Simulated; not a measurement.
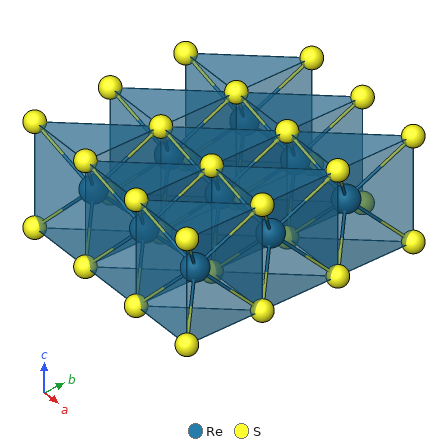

System: ReS₂ (a slab or sheet, periodic in two directions). The picture shows the slab (repeated in the plane, vacuum cut away).

The given structure:
```yaml
crystal:
  lattice:
    - [3.28159, 0.00000, 0.00000]
    - [-1.64080, 2.84194, 0.00000]
    - [0.00000, 0.00000, 32.00000]
  atoms:
    - { symbol: Re, position: [0.00000, 0.00000, 0.50000] }
    - { symbol: S, position: [0.33333, 0.66667, 0.54538] }
    - { symbol: S, position: [0.33333, 0.66667, 0.45462] }
```

Method: a free-standing sheet in an external electric field along +c, atoms held, the sheet is isolated along c, plane waves with PAW datasets, Γ-centred k mesh. Level: PBE with D3(BJ), no spin polarisation.

wave cutoff 420 eV; k mesh 12×12×1; occupations Gaussian; smearing width 0.1 eV; cell kind slab; boundary isolated.

Predict the energy change against field along the normal. The field along the normal takes the values −0.20, 0.00, 0.10, 0.20, 0.35 V/Å.

A parabola through the points at small field, E = −pF − αF²/2, gives a polarisability α of 0.25 e·Å²/V per cell and a dipole p of 0.000 e·Å, zero within the fit. Among the computed points the energy change is highest at 0.00 V/Å and falls on both sides, to −5.01 meV/cell at −0.20 V/Å and −15.35 meV/cell at 0.35 V/Å, as the field polarises the system.

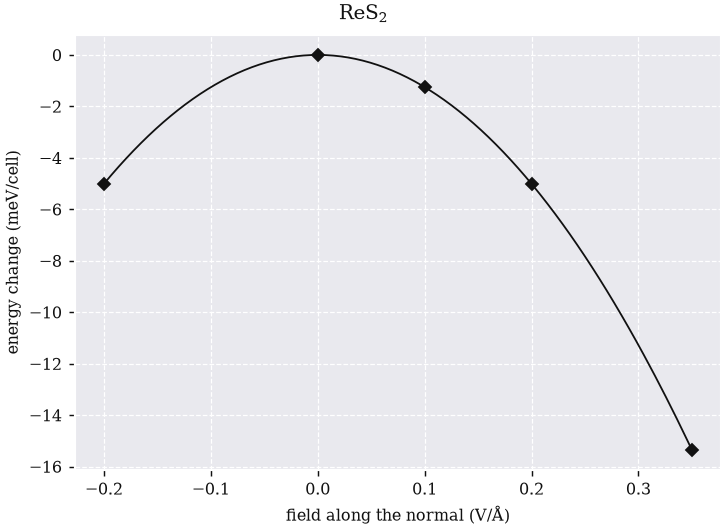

Keep in mind: no spin polarisation, a magnetic state may lie lower; xc potential rough in thin density.

Time and hardware: 4 timed runs behind this (PBE+D3(BJ) single point; inputs of 3 atoms) needed 11 to 12 s of wall time each, on 2 threads of Intel Xeon Platinum 8175M (Skylake/Cascade Lake). Launch command: `dft run input.yaml --threads 2 --pin off --max-ram 5120MiB --backend cpu --events-out ev --progress --plain --runs-dir out`. The hosts were shared with other jobs. The program was a development build.
